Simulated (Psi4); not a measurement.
# CH2NO (SMILES [NH]C=O) at U-wB97M-V/6-31G(d) (spherical functions, sweep point 3)

Aim: the vertical ionisation energy of CH2NO at U-wB97M-V/6-31G* (spherical functions, sweep point 3), from 2 runs. 

Program for the calculation: Psi4 1.11.

### Step 1. The structure to begin with

CH2NO has 5 atoms, charge 0, and is taken as a doublet. SMILES: `[NH]C=O`. The shape is that of a GFN2-xTB optimisation.

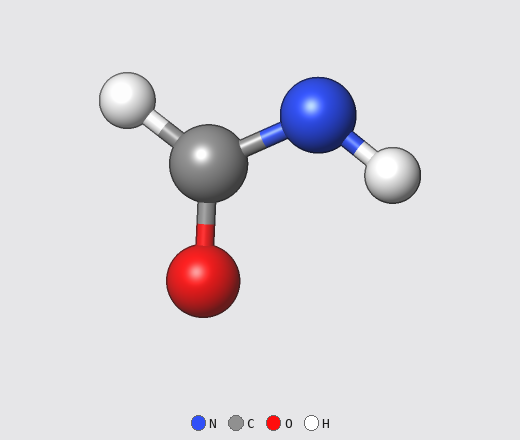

The structure, seen from a chosen angle (nitrogen blue, carbon grey, oxygen red, hydrogen white).

### Step 2. A single-point energy at U-wB97M-V/6-31G(d) (spherical functions, sweep point 3)

Contents of calc.in:

```
memory 1600 MB

molecule {
  0 2
  N     -0.692170     0.521270    -0.310490
  C      0.378250     0.047220     0.229380
  O      0.568680    -1.171090     0.121450
  H     -1.307920    -0.128300    -0.787250
  H      1.053160     0.730900     0.746910
  symmetry c1
}

set {
  basis                6-31G*
  reference            uks
  puream               true
  scf_type             pk
  dft_radial_points    99
  dft_spherical_points 590
  maxiter              150
}

energy("wb97m-v")
```

Command:

```sh
psi4 calc.in calc.out -n 1
```

calc.out, cut to the lines that bear on the results:

```text
[...]
  Running in c1 symmetry.
[...]
  Nuclear repulsion =   65.542117743121992
[...]
  Multiplicity = 2
[...]
  Nalpha       = 12
  Nbeta        = 11
[...]
    Number of basis functions: 46
[...]
   @UKS iter   1:  -169.05275578641272   -5.18567e-01   8.88453e-03 ADIIS/DIIS
[...]
   @UKS iter  13:  -169.12720467461034   -2.31171e-08   5.51674e-07 DIIS
[...]
   @S^2 Observed:                7.560034743E-01
[...]
    Orbital Energies [Eh]
    ---------------------
    Alpha Occupied:
       1A    -19.407652     2A    -14.542864     3A    -10.473638
       4A     -1.228308     5A     -1.023843     6A     -0.748164
       7A     -0.626969     8A     -0.609970     9A     -0.552057
      10A     -0.462542    11A     -0.413977    12A     -0.384130
    Alpha Virtual:
      13A      0.108902    14A      0.184180    15A      0.227548
      16A      0.339440    17A      0.431155    18A      0.615964
      19A      0.664442    20A      0.728501    21A      0.769251
      22A      0.800594    23A      0.842568    24A      0.919379
      25A      0.962837    26A      0.993877    27A      1.057430
[...]
  @UKS Final Energy:  -169.12720467461034
   => Energetics <=
    Nuclear Repulsion Energy =             65.5421177431219917
    One-Electron Energy =                -359.3830042429157743
    Two-Electron Energy =                 140.0798803597153039
    DFT Exchange-Correlation Energy =     -15.4601901308297212
    Empirical Dispersion Energy =           0.0000000000000000
    VV10 Nonlocal Energy =                  0.0939915962978441
    Total Energy =                       -169.1272046746103399
[...]
 Multipole Moments:
 ------------------------------------------------------------------------------------
     Multipole            Electronic (a.u.)      Nuclear  (a.u.)        Total (a.u.)
 ------------------------------------------------------------------------------------
 L = 1.  Multiply by 2.5417464519 to convert [e a0] to [Debye]
 Dipole X            :          0.4284147           -0.3912544            0.0371604
 Dipole Y            :         -0.7680832            0.9952082            0.2271250
 Dipole Z            :          0.1113844           -0.0494093            0.0619751
 Magnitude           :                                                    0.2383434
[...]
```

Run time: 41 s. Hardware: 1 thread of Intel Xeon 6975P-C (Granite Rapids), shared host; peak memory 1.1 GiB.

### Step 3. The singlet cation

Contents of calc.dat:

```
memory 1.6 GB

molecule system {
  1 1
  N     -0.692170     0.521270    -0.310490
  C      0.378250     0.047220     0.229380
  O      0.568680    -1.171090     0.121450
  H     -1.307920    -0.128300    -0.787250
  H      1.053160     0.730900     0.746910
  symmetry c1
}

set puream true
set scf_type pk
set dft_radial_points 99
set dft_spherical_points 590

energy('wb97m-v/6-31G*')
```

Command:

```sh
psi4 -i calc.dat -o calc.out -n 1
```

calc.out, cut to the lines that bear on the results:

```text
[...]
  Running in c1 symmetry.
[...]
  Nuclear repulsion =   65.542117743121992
[...]
  Multiplicity = 1
[...]
  Nalpha       = 11
  Nbeta        = 11
[...]
    Number of basis functions: 46
[...]
   @RKS iter   1:  -168.66065687285928   -1.26469e-01   4.26991e-03 DIIS/ADIIS
[...]
   @RKS iter  10:  -168.68234636312280   -4.37222e-08   9.30275e-07 DIIS
[...]
    Orbital Energies [Eh]
    ---------------------
    Doubly Occupied:
       1A    -19.798407     2A    -14.933839     3A    -10.808571
       4A     -1.572414     5A     -1.365436     6A     -1.064846
       7A     -0.947244     8A     -0.923697     9A     -0.882995
      10A     -0.751045    11A     -0.723855
[...]
  @RKS Final Energy:  -168.68234636312280
   => Energetics <=
    Nuclear Repulsion Energy =             65.5421177431219917
    One-Electron Energy =                -351.3658397382888552
    Two-Electron Energy =                 132.2750251060581093
    DFT Exchange-Correlation Energy =     -15.2246441044528016
    Empirical Dispersion Energy =           0.0000000000000000
    VV10 Nonlocal Energy =                  0.0909946304387617
    Total Energy =                       -168.6823463631228037
[...]
 Multipole Moments:
 ------------------------------------------------------------------------------------
     Multipole            Electronic (a.u.)      Nuclear  (a.u.)        Total (a.u.)
 ------------------------------------------------------------------------------------
 L = 1.  Multiply by 2.5417464519 to convert [e a0] to [Debye]
 Dipole X            :          0.1434390           -0.3912544           -0.2478154
 Dipole Y            :         -0.4062380            0.9952082            0.5889702
 Dipole Z            :          0.0099561           -0.0494093           -0.0394532
 Magnitude           :                                                    0.6401992
[...]
```

It took 30 s on 1 thread of Intel Xeon 6975P-C (Granite Rapids), shared host; peak memory 1.1 GiB.

### Step 4. Results

Level: U-wB97M-V/6-31G* (spherical functions, sweep point 3).

| quantity | value |
| --- | --- |
| doublet CH2NO: total energy | -169.12720 Eh |
| doublet CH2NO: dipole moment | 0.61 D |
| doublet CH2NO: HOMO energy (highest over α and β) | -9.94 eV |
| doublet CH2NO: LUMO energy (lowest over α and β) | -2.38 eV |
| doublet CH2NO: ⟨S²⟩ | 0.756 |
| singlet cation: total energy | -168.68235 Eh |
| singlet cation: HOMO energy | -19.70 eV |
| singlet cation: LUMO energy | -12.88 eV |
| singlet cation: HOMO–LUMO gap | 6.82 eV |
| vertical ionisation energy (to the singlet cation) | 12.105 eV |

**Reading.** The vertical ionisation energy comes to 12.11 eV (279 kcal/mol). Only the singlet of the ionised species was computed; a triplet could lie lower.
